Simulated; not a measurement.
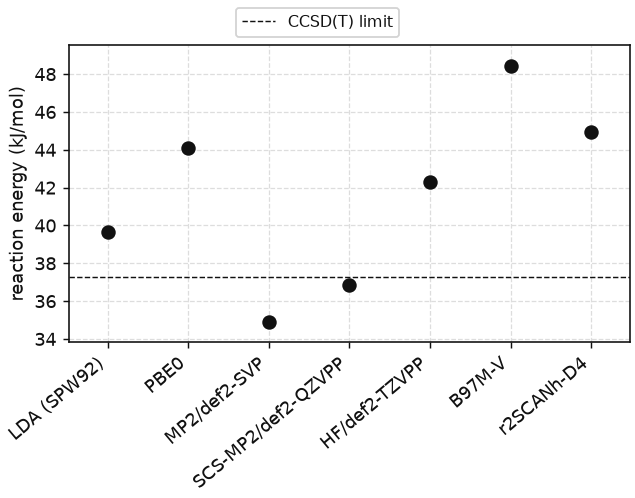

Electronic reaction energy of ZrNH₂Cl₂F ([NH2][Zr]([F])([Cl])[Cl]) + H₂O (O) → ZrNH₃OCl₂ ([NH2][Zr]([OH])([Cl])[Cl]) + HF (F) (SMILES in brackets) at several levels (functionals in def2-TZVPP unless a basis is named), isolated molecules at PBE0-D4 triple-zeta geometries, minima by their frequencies, no zero-point or thermal terms. The line is frozen-core CCSD(T) at the basis limit (MP2 extrapolated from triple and quadruple zeta, plus CCSD(T) less MP2 in a smaller set). No dispersion term is added to PBE0. The distance of MP2/def2-SVP and SCS-MP2/def2-QZVPP to the limit includes basis error. Core potentials past Kr.

**What do zero-point energy and temperature add?**

Zero-point change −3.7 kJ/mol; at 298.15 K and 1 bar the CCSD(T) limit plus thermal terms gives an enthalpy of reaction of 34.4 and a free energy of 36.0 kJ/mol (harmonic PBE0-D4 modes, ideal gas).

**What range do the values span, the line included?**

From 34.9 kJ/mol (MP2/def2-SVP) to 48.4 kJ/mol (B97M-V).

Note: outer-core shells are correlated without core-valence functions, which makes the correlated values less sure.
